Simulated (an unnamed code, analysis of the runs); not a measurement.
# Scatterers in a linear As chain, part 6 of 6

Which defect blocks the current most, and in which spin?

unnamed code; DFT LDA, plane waves, PAW; relaxation of a chain's period (the session's first sound run).

So far, conductance of the junction (G₀): step 5 (transmission between the leads, 14 atoms, spin collinear, defect one As …) 1.17; step 8 (transmission between the leads, 16 atoms, spin none, defect CO placed at the …) 0.996; step 11 (transmission between the leads, 15 atoms, spin none, defect N set into the chain) 2.19.

### Step 12. Landauer integrals, 15 atoms

This step: Landauer integrals over the computed T(E), interpolated linearly between its energies (analysis of the runs above).

Numbers from this step:

- conductance at 300 K, interpolated from T(E): 2.189 G₀
- thermopower at 300 K: 0.4947 μV/K
- Lorenz number over L0: 0.9960

T(E) held rigid; rough near sharp steps of T(E). Table of conductance at 300 K by shift of the leads' level:

```
shift of the leads' level (eV)  conductance at 300 K (G₀)
                          -1.6                      0.474
                          -1.4                      0.577
                          -1.2                      0.865
                          -1.0                       1.36
                          -0.8                       1.78
                          -0.6                       1.99
                          -0.4                       2.10
                          -0.2                       2.18
                           0.0                       2.19
                           0.2                       2.12
                           0.4                       2.00
                           0.6                       1.90
                           0.8                       1.88
                           1.0                       1.96
                           1.2                       2.09
                           1.4                       2.19
                           1.6                       2.20
```

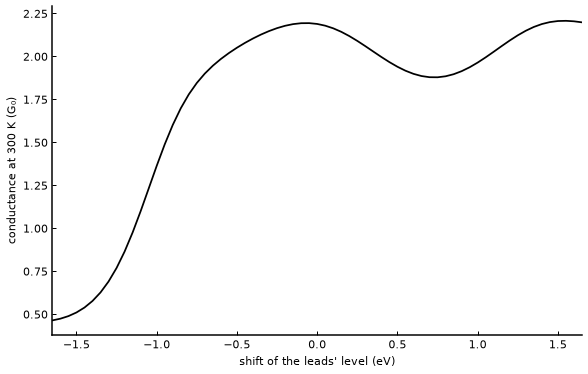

Conductance at 300 K, plotted against shift of the leads' level.

T(E) held rigid; rough near sharp steps of T(E). Thermopower at 300 K against shift of the leads' level:

```
shift of the leads' level (eV)  thermopower at 300 K (μV/K)
                         -1.50                        -7.16
                         -1.25                        -16.6
                         -1.00                        -13.8
                         -0.75                        -4.81
                         -0.50                        -2.11
                         -0.25                        -1.04
                          0.00                        0.495
                          0.25                         2.06
                          0.50                         1.89
                          0.75                       -0.207
                          1.00                        -2.15
                          1.25                        -1.95
                          1.50                       -0.244
```

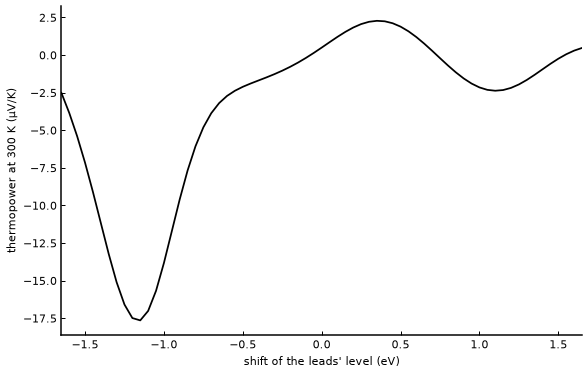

Thermopower at 300 K against shift of the leads' level.

The two levels move by half the bias each and T(E) is held rigid. Current from the zero-bias T(E) against bias:

```
bias (V)  current from the zero-bias T(E) (μA)
   0.000                                     0
   0.100                                  17.0
   0.200                                  33.9
   0.300                                  50.7
   0.400                                  67.4
   0.500                                  84.0
   0.600                                   100
   0.700                                   117
   0.800                                   133
   0.900                                   148
   1.000                                   164
   1.100                                   179
   1.200                                   194
   1.300                                   209
   1.400                                   224
   1.500                                   239
   1.600                                   253
   1.700                                   267
   1.800                                   281
   1.900                                   294
   2.000                                   307
```

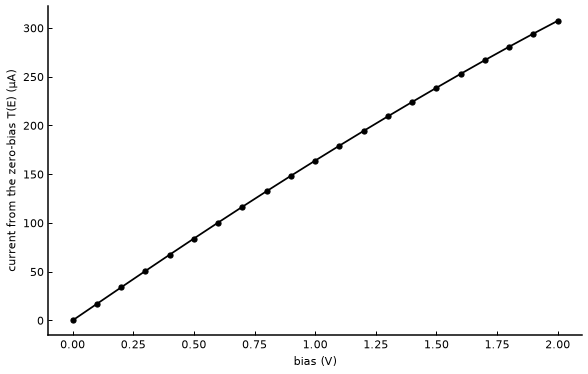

Current from the zero-bias T(E), plotted against bias.

The thermopower is 0.495 μV/K. The Lorenz ratio is 1.00, where the Wiedemann-Franz law gives 1. Moving the level by up to 0.1 eV either way gives -0.19 to 1.2 μV/K.

### Step 13. A repeat with changed settings

This step: DFT LDA, plane waves, PAW; transmission of a junction in a chain; changed: output.transmission.e_range = [-80, 80], output.transmission.de = 5, scf.max_iter = 80 (unnamed code).

System of this step: linear As chain, one As replaced by Nb. The cell holds 14 atoms: 13 As and 1 Nb. Cell: a = 7.500 Å, b = 7.500 Å, c = 32.781 Å, α = 90.0°, β = 90.0°, γ = 90.0°. Regions: held atoms, 7 atoms (7 As); free atoms, 7 atoms (6 As and 1 Nb). Vacuum lies along a and b. The structure's axis is c.

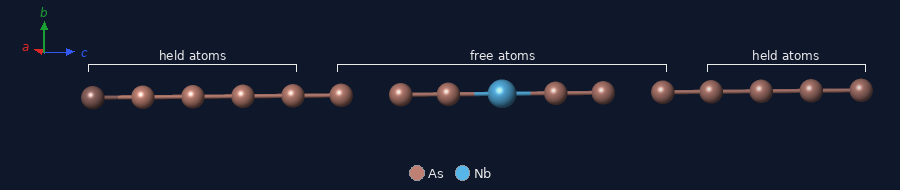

The cell of this step (arsenic pink, niobium blue). Some periodic images of atoms are drawn too.

The input of the transmission run (one As replaced by Nb) is made doubtful on purpose. The ELF is not written this time.

input.yaml

```yaml
crystal:
  lattice:
    - [7.5, 0.0, 0.0]
    - [0.0, 7.5, 0.0]
    - [0.0, 0.0, 32.7814378487]
  atoms:
    - { symbol: As, position: [0.5, 0.5, 0.0] }
    - { symbol: As, position: [0.5, 0.5, 0.069663635] }
    - { symbol: As, position: [0.5, 0.5, 0.139327271] }
    - { symbol: As, position: [0.5, 0.5, 0.208990906] }
    - { symbol: As, position: [0.5, 0.5, 0.2761611622] }
    - { symbol: As, position: [0.5, 0.5, 0.3590558945], spin: 0.08 }
    - { symbol: As, position: [0.5, 0.5, 0.4253469137] }
    - { symbol: Nb, position: [0.5, 0.5, 0.5], spin: 1.49 }
    - { symbol: As, position: [0.5, 0.5, 0.5746530863] }
    - { symbol: As, position: [0.5, 0.5, 0.6409441055], spin: 0.08 }
    - { symbol: As, position: [0.5, 0.5, 0.7238388378] }
    - { symbol: As, position: [0.5, 0.5, 0.791009094] }
    - { symbol: As, position: [0.5, 0.5, 0.860672729] }
    - { symbol: As, position: [0.5, 0.5, 0.930336365] }
magnetization:
  spin_polarized: true
kpoints:
  mp_grid: { grid: [1, 1, 4] }
scf:
  occupations: { method: fermi_dirac, width: 0.05 }
  max_iter: 80
hamiltonian:
  xc: lda
output:
  transmission:
    e_range: [-80, 80]
    de: 5
    kmesh: [1, 1]
    reduced_basis: true
    leads: [[13, 0]]
  dos: { projected: true, e_range: [-4, 3] }
  write_potential: true
  write_density: true
  volumetric_format: npy
```

Started as:

```
$ dft run input.yaml --threads 4 --pin off --max-ram 8192MiB --backend cpu --events-out ev --progress --plain --runs-dir out
```

Output:

```text
Error: inconsistent input (output.transmission.e_range, basis.ecutwfc): energies over 52 eV from the Fermi level are not served at this cutoff: ask for nearer ones, or raise it
```

Run time: 0.07 s. Hardware: 4 threads of AMD EPYC 9B45 (Zen 5), shared host; peak memory 0.1 GiB.

The program refused the input before any cycle.

The program's message: “Error: inconsistent input (output.transmission.e_range, basis.ecutwfc): energies over 52 eV from the Fermi level are not served at this cutoff: ask for nearer ones, or raise it”

The change that led to it: output.transmission.e_range = [-80, 80] and output.transmission.de = 5.

### Step 14. What came out

| Property | Result |
| --- | --- |
| conductance of the perfect wire | 3.00 G₀ |
| conductance, one As replaced by Nb | 1.17 G₀ (one error term of 68 %, so a rough value at best) |
| thermopower, one As replaced by Nb | -15.3 μV/K (rough, as the conductance is) |
| spin polarisation of T at the Fermi level, one As replaced by Nb | -34.8 % |
| conductance, CO placed at the side, top site | 0.996 G₀ |
| thermopower, CO placed at the side, top site | 0.109 μV/K |
| conductance, N set into the chain | 2.19 G₀ |
| thermopower, N set into the chain | 0.495 μV/K |

**Reading.** The lowest conductance comes with CO placed at the side, top site (0.996 G₀) and the highest with N set into the chain (2.19 G₀). With one As replaced by Nb, 39 % of the conductance of that run's own lead (3.00 G₀) is left. With CO placed at the side, top site, 33 % of the conductance of that run's own lead (3.00 G₀) is left. With N set into the chain, 73 % of the conductance of that run's own lead (3.00 G₀) is left. Transport is coherent and elastic here: the atoms are frozen, so scattering by vibrations plays no part. With CO placed at the side, top site several atoms of the wire itself moved far in the relaxation, so the changed stretch between the held leads may scatter as well as the defect. Adsorbates are named by the site where they were placed; the distances after each relaxation show where they ended. The free region is short: held atoms still bear up to 1.2 eV/Å after a relaxation. No search over magnetic orders was made; another may lie lower. In 3 runs the program finds the step of the lead's Hamiltonian too large, so longer leads may change the transmission. One term of the program's error estimate for a conductance, of a junction or of the perfect wire, reaches 68 % in this session. A cell with an odd number of electrons ran without spin; a level of the scatterer near the Fermi level could split if spin were allowed. The program marked the mesh across the current as unconverged: one point across may be too few, as where atoms come near their images or a face has no vacuum. The lead's cell of one atom keeps the chain straight and evenly spaced; a zigzag or dimerised form may lie lower.

[Logs are printed without paths, hosts, clocks, repeated set-up lines and the standing remarks that a program may print on its own settings, such as how far it seeks lower states.]

[Hosts, paths, dates, database ids (printed as entryN), source tags and the programs' standing remarks are cut or masked in the printed files.]
